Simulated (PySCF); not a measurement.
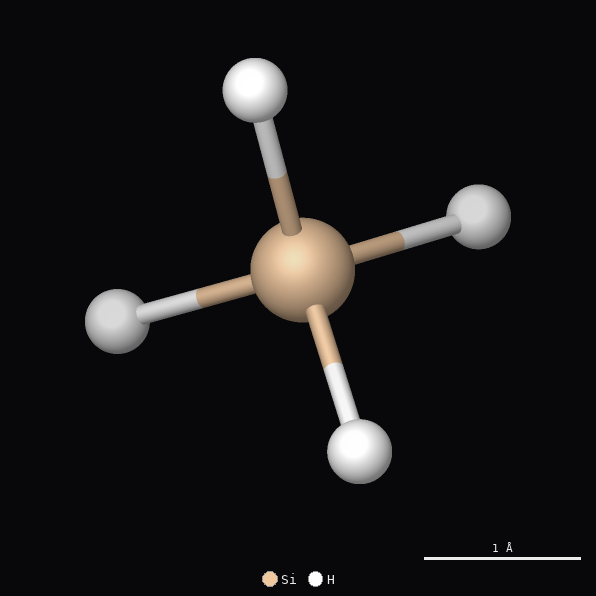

Ball-and-stick drawing of a structure.

The geometry was computed by an optimisation with PBE0-D4/def2-TZVP. No frequency run is at hand to confirm it as a minimum.

### What is the molecular formula?

SiH₄, 5 atoms: 1 silicon and 4 hydrogen.

### How many bonds of each kind are drawn?

4 Si–H. Sticks follow a distance rule.

### Which point group does it belong to?

Td.

A run of the PBE0-D4/def2-TZVP relaxation behind this (5 atoms in its input) took 6.5 s of wall time on 4 threads of Intel Xeon 6975P-C. The host was shared with other jobs.
